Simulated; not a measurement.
# Ba2Sn (model cell, started as cuprite): phonon inputs changed

Which inputs matter for the phonons of Ba2Sn (model cell, started as cuprite), and which break the run?

Calculated with an electronic-structure code; DFT PBEsol, scalar-relativistic, plane waves, PAW.

The structure was built from a prototype and need not be the compound's stable phase.

## 1. Set-up

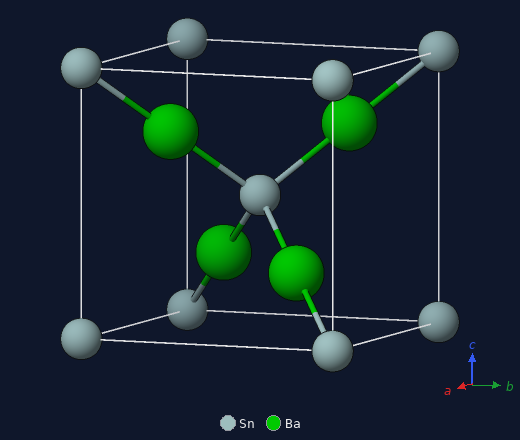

The cell as given, slightly off an axis (tin teal, barium green). Bonds to atoms that aren't drawn are left out. Some periodic images of atoms are drawn too.

## 2. Phonons on a q mesh

The cell comes from relaxations at this level that are not shown. The mesh has a single point along some directions, so zone-edge points there are not solved. Linear response on a 1×1×1 q mesh gives force constants as far as a supercell of that size would.

The input, input.yaml:

```yaml
crystal:
  lattice:
    - [7.4793971907, 0.0, 0.0]
    - [0.0, 7.4793971907, 0.0]
    - [0.0, 0.0, 7.4793971907]
  atoms:
    - { symbol: Sn, position: [0.0, 0.0, 0.0] }
    - { symbol: Sn, position: [0.5, 0.5, 0.5] }
    - { symbol: Ba, position: [0.25, 0.25, 0.25] }
    - { symbol: Ba, position: [0.75, 0.75, 0.25] }
    - { symbol: Ba, position: [0.75, 0.25, 0.75] }
    - { symbol: Ba, position: [0.25, 0.75, 0.75] }
kpoints:
  mp_grid: { grid: [4, 4, 4] }
hamiltonian:
  xc: pbesol
scf:
  occupations: { method: methfessel_paxton, width: 0.15 }
output:
  eigenvalues: true
phonons:
  method: dfpt
  qmesh: [1, 1, 1]
  temperatures: { t_max: 1000, t_step: 50 }
  qpath:
    path:
      - [[0.0, 0.0, 0.0], [0.0, 0.5, 0.0], [0.5, 0.5, 0.0], [0.0, 0.0, 0.0], [0.5, 0.5, 0.5], [0.0, 0.5, 0.0]]
      - [[0.5, 0.5, 0.5], [0.5, 0.5, 0.0]]
    npoints: 10
```

Command:

```sh
$ dft run input.yaml --threads 8 --pin off --max-ram 14336MiB --backend cpu --events-out ev --progress --plain --runs-dir out
```

Numbers of over 12 decimals in the logs are rounded to 6 here.

The program printed:

```text
Engine: dft, aarch64-unknown-linux-gnu
Pseudopotentials: kind: paw
Pseudopotential: Sn, paw, valence charge 14, recommended cutoff 420 eV (normal), Sn.paw
Pseudopotential: Ba, paw, valence charge 10, recommended cutoff 420 eV (normal), Ba.paw
Functional definition: PBEsol
  exchange = pbesol_x
  correlation = pbesol_c
Crystal: 6 atoms, lattice volume = 418.408 Å³
Basis set: ecut = 420 eV, 8217 PW (Γ), exchange–correlation on 100×100×100 points (8 copies of the dense FFT grid, shifted against one another)
Bands: 41, of which v1, the nominal top of the filled ones, is band 34 counted from 1 (33 counted from 0)
Symmetry: 48 space group operations
k-points: 24 of 64 (irreducible under 2 space group operations, time reversal used)
Non-local potential: Sn, projectors of the file, l = 0: 2, l = 1: 2, l = 2: 2, l = 3: 2
Non-local potential: Ba, projectors of the file, l = 0: 3, l = 1: 2, l = 2: 2, l = 3: 2
PAW form: soft (Blöchl's): semilocal exchange-correlation on the pseudo side does not see the compensation charge
PAW frozen core: Sn, regenerated for the run's functional, and the local potential with it (the file was generated under x = pbe(κ = 0.804, μ = 0.219515), c = pbe(β = 0.066725))
PAW frozen core: Ba, regenerated for the run's functional, and the local potential with it (the file was generated under x = pbe(κ = 0.804, μ = 0.219515), c = pbe(β = 0.066725))
PAW one-centre angular grid: Sn, 590 points (default); XC on 64 Gauss nodes
PAW one-centre angular grid: Ba, 194 points (default); XC on 64 Gauss nodes
Initial density: superposition of atomic densities (neutral atoms: chi_scale 0, normalization atom), corrected by the library's trained network
Initial wavefunctions: pseudopotential atomic-orbital guess
Functional: x = pbesol(κ = 0.804, μ = 0.123457), c = pbesol(β = 0.046)
SCF iter   1: F=—  HF=-35349.225434 eV  |F-HF|=—  |Δ(HF+E_count)|=         —  Δρ=2.00e-3  dr2=2.94e-2  ethr=1.77e-3  ⟨swp⟩=11.1  Hψ=5065  notcnv=0
preconditioner: auto → Kerker (q_TF=auto, 2.015 Å⁻¹)  [metal: Δε(μ)=0.102 eV  Ē_g=3.007 eV  σ=0.150 eV  W_gap=0.47  n_scr=56 (ndim 8)  ℏωp=7.3 eV  f_vac=0.000  D(μ)=8.02/eV (n_scr^D=32)]
SCF iter   2: F=—  HF=-35349.220416 eV  |F-HF|=—  |Δ(HF+E_count)|=   5.02e-3  S|Δr|=    0.00e0  Δρ=1.22e-3  dr2=1.19e-2  ethr=4.33e-5  ⟨swp⟩=2.3  Hψ=1731  notcnv=0
SCF iter   3: F=—  HF=-35349.220051 eV  |F-HF|=—  |Δ(HF+E_count)|=   3.65e-4  S|Δr|=    0.00e0  Δρ=4.55e-4  dr2=2.54e-3  ethr=1.75e-5  ⟨swp⟩=2.5  Hψ=1706  notcnv=0
SCF iter   4: F=—  HF=-35349.220390 eV  |F-HF|=—  |Δ(HF+E_count)|=   3.39e-4  S|Δr|=    0.00e0  Δρ=3.50e-4  dr2=5.85e-4  ethr=3.74e-6  ⟨swp⟩=2.0  Hψ=1706  notcnv=0
SCF iter   5: F=—  HF=-35349.220257 eV  |F-HF|=—  |Δ(HF+E_count)|=   1.32e-4  S|Δr|=    0.00e0  Δρ=7.94e-5  dr2=4.95e-5  ethr=8.61e-7  ⟨swp⟩=2.0  Hψ=1707  notcnv=0
SCF iter   6: F=—  HF=-35349.220268 eV  |F-HF|=—  |Δ(HF+E_count)|=   1.01e-5  S|Δr|=    0.00e0  Δρ=2.40e-5  dr2=4.72e-6  ethr=7.28e-8  ⟨swp⟩=2.1  Hψ=1170  notcnv=0
SCF iter   7: F=—  HF=-35349.219983 eV  |F-HF|=—  |Δ(HF+E_count)|=   2.85e-4  S|Δr|=    0.00e0  Δρ=7.99e-6  dr2=5.25e-7  ethr=6.94e-9  ⟨swp⟩=2.1  Hψ=1718  notcnv=0
SCF iter   8: F=—  HF=-35349.219983 eV  |F-HF|=—  |Δ(HF+E_count)|=   3.13e-8  S|Δr|=    0.00e0  Δρ=2.15e-6  dr2=4.94e-8  ethr=7.73e-10  ⟨swp⟩=3.0  Hψ=1841  notcnv=0
SCF iter   9: F=—  HF=-35349.219983 eV  |F-HF|=—  |Δ(HF+E_count)|=  1.46e-10  S|Δr|=    0.00e0  Δρ=6.06e-7  dr2=3.16e-9  ethr=7.27e-11  ⟨swp⟩=2.0  Hψ=1133  notcnv=0
SCF iter  10: F=—  HF=-35349.219983 eV  |F-HF|=—  |Δ(HF+E_count)|=  3.35e-10  S|Δr|=    0.00e0  Δρ=1.29e-7  dr2=9.54e-11  ethr=4.65e-12  ⟨swp⟩=3.0  Hψ=1908  notcnv=0
SCF iter  11: F=-35349.219983 eV  HF=-35349.219983 eV  |F-HF|=1.46e-11  |Δ(HF+E_count)|=  7.28e-11  S|Δr|=    0.00e0  Δρ=3.30e-8  dr2=7.02e-12  ethr=1.00e-12  ⟨swp⟩=8.8  Hψ=6336  notcnv=0
SCF 1 converged in 11 iterations: F = -35349.219983 eV  dr2 = 7.02e-12
  greatest PAW one-centre occupation: 0.990 electrons in one spin orbital (limit 2), on the Sn atom at site 1 (counted from 0), in its partial waves of l = 2
phonons: the bands overlap, so this run is a metal and interpolates without the dipole-dipole term. If the crystal is really an insulator or semiconductor, its LO-TO splitting is missing
DFPT response loops at Γ: preconditioner auto → Kerker (q_TF=auto, 2.015 Å⁻¹) (partly filled bands, converged f_vac=0.000); β = 1.00, the filter's whole step (`scf.mixing.beta` (0.50) is not read by the response loops under this deck's `scf.mixing.preconditioner`; to damp them name `kerker` or `kerker_dos`, under which they read `scf.mixing.beta`, and type it under 1.00, their step now; both keys bind the ground state too); Broyden in place of MSR1
SCF converged after 11 iterations
Stability not checked: this state was not tested for a lower state beside it, because cold or Methfessel-Paxton smearing, or corrected tetrahedra, fill the levels in a way that the test cannot read (fill_not_monotonic; see scf.lower_state_search)
Free energy (F): -35349.219983 eV
Harris-Foulkes:  -35349.219983 eV  (|F-HF|=1.46e-11)
Internal energy: -35349.225952 eV  (E = F + TS)
E sigma→0 (E₀):  -35349.221475 eV
Entropy (-TS):   0.005969 eV (0.995 meV/atom)
Fermi energy:    3.969323 eV
--- Per-component energies (eV) ---
  E_band       = -743.450468
  E_kinetic    = 1043.008638
  E_local      = -5392.868686  (includes V_loc(G=0)·N_el)
  E_nonlocal   = 171.662720
  E_hartree    = 2509.134702
  E_xc         = -1419.198370
  E_vxc        = -727.174659  (∫ρ·V_xc dr)
  E_paw        = -28691.194352  (= ΣΔE_a)
  E_vpaw       = -856.347919  (= ΣTr[D̂ρ^β])
  E_aug_tail   = -0.000009  (compensation charges beyond the density's cutoff)
  E_ewald      = -3570.946006
  E_core_change = 1.175412  (= ΣΔE_core)
  E_smearing   = 0.005969  (= −TS)
  E_closure    = 0.000000  (closes the sum)
  Σ components = -35349.219983   (vs F -35349.219983, Δ=0.00e0)
--- Band table (eV; the first three rows and the last of 24) ---
  k-point 0: bands = [... 30 lower, 2.5195, 2.8485, 4.4518, 4.4518, 4.5432, 4.5432, 4.5432, 4.8861, ... 3 higher]
  k-point 1: bands = [... 30 lower, 2.7030, 2.9212, 3.9826, 3.9826, 4.1055, 4.5242, 4.5889, 5.0045, ... 3 higher]
  k-point 2: bands = [... 30 lower, 3.0985, 3.0985, 3.3887, 3.3887, 4.1156, 4.1156, 4.7304, 4.7304, ... 3 higher]
  k-point 23: bands = [... 30 lower, 2.5799, 3.6498, 3.6498, 3.6498, 4.2552, 4.2552, 4.2552, 5.4051, ... 3 higher]
--- Phonons (Γ-DFPT): 2 representative perturbations + reference, on 24 of 64 k-points (Σ response iterations 6) ---
  k mesh reduced under 2 symmetry operations, with k and −k counted as one. Each operation leaves every solved perturbation unchanged. A smaller set is not used because it would not reduce the number of displacements times k-points to solve
  ASR residual: 6.784e-5 → 0.000e0 eV/Å²; symmetrization residual: 2.307e-5 eV/Å²
  ASR residual per site (eV/Å²): 6.78e-5 6.78e-5 5.14e-5 5.14e-5 5.14e-5 5.14e-5
  Γ frequencies (cm⁻¹): -56.69 -56.69 -56.69 0.00 0.00 0.00 18.42 18.42 18.42 22.04 22.04 89.56 89.56 89.56 105.86 137.74 137.74 137.74
--- Phonons (arbitrary-q DFPT): 1 irreducible q on the 1×1×1 mesh ---
  q = [0.0000, 0.0000, 0.0000] (star 1, of the zone-centre solve; hermiticity 1.45e-5, symmetrization 7.66e-7): -56.69 -56.69 -56.69 -0.00 -0.00 0.00 18.42 18.42 18.42 22.04 22.04 89.56 89.56 89.56 105.86 137.74 137.74 137.74
  sum rule: each row above includes the acoustic sum rule's correction from the zone centre's row sums; it moved no ω² by more than (0.44 cm⁻¹)²
  mesh force constants: q→R imaginary residual 0.00e0; ASR residual 6.784e-5 → 0.000e0 eV/Å²; symmetrization residual 3.997e-15 eV/Å²
  interpolated dispersion: 62 rows × 18 modes
  density of states and harmonic sums: on the 9×9×9 q-mesh, interpolated from the force constants of a 1×1×1 supercell (no non-analytic term)
  largest difference from the sums on the solved wave vectors: F 2.57e-1 eV, S 3.42e-4 and C_V 8.56e-5 eV/K
  zero-point energy: 0.052897 eV/cell   skipped modes (ω ≤ 0): 235, of them read as no rigid motion or as one in doubt: 232 (6.989e0 modes/cell left out, lowest -56.69 cm⁻¹)   left out of the sums: 3.89e-1 of the cell's modes: C_V's classical limit lies that fraction below 3 k_B per atom; for a crystal, a wire or a layer, F and S can be off by more, and a phonons.interpolated_qmesh denser along its periods is the remedy for the sampling
```

Wall time 67 s (8 threads of Arm Neoverse N1, shared host); peak memory 2.5 GiB.

This step gave:

- volume per atom: 69.73 Å³
- gap on the k-mesh: 0 eV
- sum-rule residual before enforcement: 6.78e-5 eV/Å²
- point group: m-3m
- highest optical mode at the zone centre (no LO-TO term): 137.7 cm⁻¹
- lowest optical zone-centre mode: -56.69 cm⁻¹
- lowest mode on the q mesh (acoustic modes at Γ apart): -56.69 cm⁻¹
- highest frequency at a solved wavevector (no LO-TO term at Γ): 137.7 cm⁻¹

Frequencies (cm⁻¹) solved at each irreducible wavevector; negative means imaginary. Frequencies by wavevector, by row:

| q in reciprocal lattice units | star | mode 1 | mode 2 | mode 3 | mode 4 | mode 16 | mode 17 | mode 18 |
| --- | --- | --- | --- | --- | --- | --- | --- | --- |
| 0 0 0 | 1 | -56.7 | -56.7 | -56.7 | 0 | 137.7 | 137.7 | 137.7 |

Symmetry leaves 1 wavevectors to solve. The lowest mode among them, the acoustic zeros apart, lies at Γ and is imaginary, 56.7i cm⁻¹, so the energy falls along it.

## 3. Test: Fermi-Dirac smearing 0.025 eV

The change under test: Fermi-Dirac smearing 0.025 eV. Smearing changes how the states near the Fermi level or the gap screen a displacement.

Changes to input.yaml since step 2:

```diff
@@ -17,3 +17,3 @@
 scf:
-  occupations: { method: methfessel_paxton, width: 0.15 }
+  occupations: { method: fermi_dirac, width: 0.025 }
 output:
```

The program printed:

```text
[...]
Crystal: 6 atoms, lattice volume = 418.408 Å³
Basis set: ecut = 420 eV, 8217 PW (Γ), exchange–correlation on 100×100×100 points (8 copies of the dense FFT grid, shifted against one another)
Bands: 41, of which v1, the nominal top of the filled ones, is band 34 counted from 1 (33 counted from 0)
[... 1 set-up line as in the run before ...]
k-points: 24 of 64 (irreducible under 2 space group operations, time reversal used)
[...]
SCF iter   1: F=—  HF=-35349.234477 eV  |F-HF|=—  |Δ(HF+E_count)|=         —  Δρ=2.01e-3  dr2=3.14e-2  ethr=1.77e-3  ⟨swp⟩=13.3  Hψ=5629  notcnv=0
[...]
SCF iter  11: F=-35349.228012 eV  HF=-35349.228012 eV  |F-HF|=7.28e-12  |Δ(HF+E_count)|=  7.28e-12  Δρ=1.64e-8  dr2=2.44e-12  ethr=1.00e-12  ⟨swp⟩=7.7  Hψ=4793  notcnv=0
SCF 1 converged in 11 iterations: F = -35349.228012 eV  dr2 = 2.44e-12
[...]
SCF converged after 11 iterations
Free energy (F): -35349.228012 eV
[...]
Internal energy: -35349.208813 eV  (E = F + TS)
E sigma→0 (E₀):  -35349.218413 eV
Entropy (-TS):   -0.019199 eV (-3.200 meV/atom)
Fermi energy:    3.969502 eV
[...]
--- Band table (eV; the first three rows and the last of 24) ---
  k-point 0: bands = [... 30 lower, 2.5155, 2.8481, 4.4520, 4.4520, 4.5375, 4.5375, 4.5375, 4.8854, ... 3 higher]
  k-point 1: bands = [... 30 lower, 2.6988, 2.9205, 3.9782, 3.9782, 4.1026, 4.5244, 4.5881, 5.0044, ... 3 higher]
  k-point 2: bands = [... 30 lower, 3.0934, 3.0934, 3.3853, 3.3853, 4.1139, 4.1139, 4.7305, 4.7305, ... 3 higher]
  k-point 23: bands = [... 30 lower, 2.5763, 3.6465, 3.6465, 3.6465, 4.2542, 4.2542, 4.2542, 5.4046, ... 3 higher]
[...]
ASR residual: 7.352e-5 → 0.000e0 eV/Å²; symmetrization residual: 2.026e-5 eV/Å²
  ASR residual per site (eV/Å²): 7.35e-5 7.35e-5 6.47e-5 6.47e-5 6.47e-5 6.47e-5
[...]
--- Phonons (arbitrary-q DFPT): 1 irreducible q on the 1×1×1 mesh ---
[...]
interpolated dispersion: 62 rows × 18 modes
[...]
```

The job ended after 81 s (8 threads; peak memory 2.4 GiB).

This step gave:

| Item | Value |
| --- | --- |
| sum-rule residual before enforcement | 7.35e-5 eV/Å² |
| highest optical mode at the zone centre (no LO-TO term) | 137.8 cm⁻¹ |
| lowest optical zone-centre mode | -55.12 cm⁻¹ |
| lowest mode on the q mesh (acoustic modes at Γ apart) | -55.12 cm⁻¹ |
| highest frequency at a solved wavevector (no LO-TO term at Γ) | 137.8 cm⁻¹ |

Frequencies (cm⁻¹) solved at each irreducible wavevector; negative means imaginary. Frequencies by wavevector, by row:

```
q in reciprocal lattice units  star  mode 1  mode 2  mode 3  mode 4  mode 16  mode 17  mode 18
                        0 0 0     1   -55.1   -55.1   -55.1       0    137.8    137.8    137.8
```

Patterns of degenerate modes are one choice out of their space. The modes at Γ (shares of kinetic energy by element, %) (negative means imaginary):

| mode | frequency (cm⁻¹) | symmetry | Sn % | Ba % |
| --- | --- | --- | --- | --- |
| 1 | -55.1 | T1u | 32 | 68 |
| 2 | -55.1 | T1u | 32 | 68 |
| 3 | -55.1 | T1u | 32 | 68 |
| 4 | 0.0 | acoustic | 30 | 70 |
| 5 | 0.0 | acoustic | 30 | 70 |
| 6 | 0.0 | acoustic | 30 | 70 |
| 7 | 13.2 | Eu | 0 | 100 |
| 8 | 13.2 | Eu | 0 | 100 |
| 9 | 18.7 | T2u | 0 | 100 |
| 10 | 18.7 | T2u | 0 | 100 |
| 11 | 18.7 | T2u | 0 | 100 |
| 12 | 87.9 | T2g | 100 | 0 |
| 13 | 87.9 | T2g | 100 | 0 |
| 14 | 87.9 | T2g | 100 | 0 |
| 15 | 105.8 | A2u | 0 | 100 |
| 16 | 137.8 | T1u | 38 | 62 |
| 17 | 137.8 | T1u | 38 | 62 |
| 18 | 137.8 | T1u | 38 | 62 |

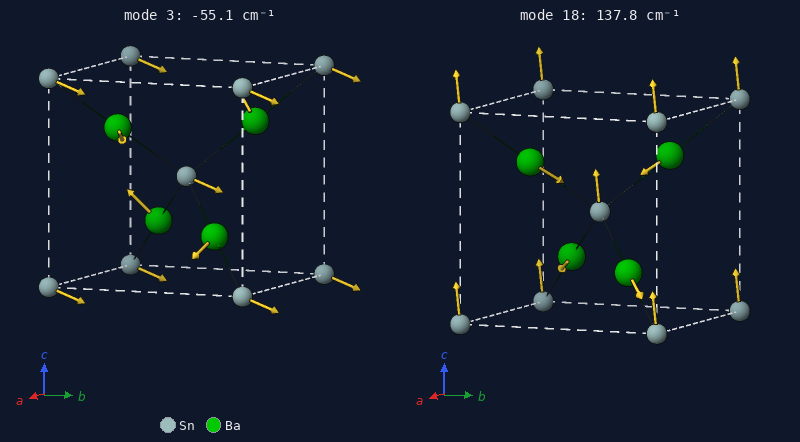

Displacement patterns of modes 3 and 18 at Γ; arrows are exaggerated. Bonds to atoms that aren't drawn are left out. Some periodic images of atoms are drawn too.

With Fermi-Dirac smearing 0.025 eV the modes on the same q mesh, paired by rank, move by up to 5.2 cm⁻¹.

## 4. Test: finite displacements in a 3×3×3 supercell

The change under test: finite displacements in a 3×3×3 supercell. Against the base run the input also has a cap on SCF iterations.

Changes to input.yaml since step 3:

```diff
@@ -17,3 +17,4 @@
 scf:
-  occupations: { method: fermi_dirac, width: 0.025 }
+  occupations: { method: methfessel_paxton, width: 0.15 }
+  max_iter: 80
 output:
@@ -21,4 +22,4 @@
 phonons:
-  method: dfpt
-  qmesh: [1, 1, 1]
+  method: fd
+  supercell: [3, 3, 3]
   temperatures: { t_max: 1000, t_step: 50 }
```

The program printed:

```text
Error: 3 input errors — fix all and re-run
  1. invalid value for `phonons.supercell`: axis 0: the count 3 must divide kpoints.mp_grid.grid dimension 4 — the displaced supercells solve the k-mesh folded onto them, whose points must be the deck's own; the next dimension that the batch's repeats divide is 6
  2. invalid value for `phonons.supercell`: axis 1: the count 3 must divide kpoints.mp_grid.grid dimension 4 — the displaced supercells solve the k-mesh folded onto them, whose points must be the deck's own; the next dimension that the batch's repeats divide is 6
  3. invalid value for `phonons.supercell`: axis 2: the count 3 must divide kpoints.mp_grid.grid dimension 4 — the displaced supercells solve the k-mesh folded onto them, whose points must be the deck's own; the next dimension that the batch's repeats divide is 6
```

The job ended after 0.02 s (8 threads; peak memory 0.09 GiB).

The input was rejected at the start.

The program's message: “Error: 3 input errors — fix all and re-run
  1. invalid value for `phonons.supercell`: axis 0: the count 3 must divide kpoints.mp_grid.grid dimension 4 — the displaced supercells solve the k-mesh fold …”

The fault put into the input: a supercell that doesn't divide the k mesh.

## 5. Outcome

```yaml
highest_optical_mode_at_the_zone_centre_no_lo_to_term_base: 138 cm⁻¹
lowest_optical_zone_centre_mode_base: -56.7 cm⁻¹
highest_optical_mode_at_the_zone_centre_no_lo_to_term_fermi_dirac_smearing_0p025_ev: 138 cm⁻¹
lowest_optical_zone_centre_mode_fermi_dirac_smearing_0p025_ev: -55.1 cm⁻¹
```

In words: With Fermi-Dirac smearing 0.025 eV the modes on the same q mesh, paired by rank, move by up to 5.2 cm⁻¹. With finite displacements in a 3×3×3 supercell the run was refused at the start: a supercell that doesn't divide the k mesh. The base run itself has imaginary modes: it ran to its end, but the structure is not a minimum. The q mesh is too sparse to interpolate, so only the solved wavevectors are given. With no gap, or one that is small against the smearing, the frequencies hang on the k mesh and the smearing, most of all near Kohn anomalies. Spin-orbit coupling is left out, which can matter for the heavy elements here. The starting cell was built on a prototype and not taken from a measurement, so the phase need not exist. These are harmonic frequencies at zero temperature: anharmonic shifts, linewidths and thermal expansion are left out.

[Logs are printed without paths, hosts, clocks, repeated set-up lines and the standing remarks that a program may print on its own settings, such as how far it seeks lower states.]

[Hosts, paths, dates, database ids (printed as entryN), source tags and the programs' standing remarks are cut or masked in the printed files.]
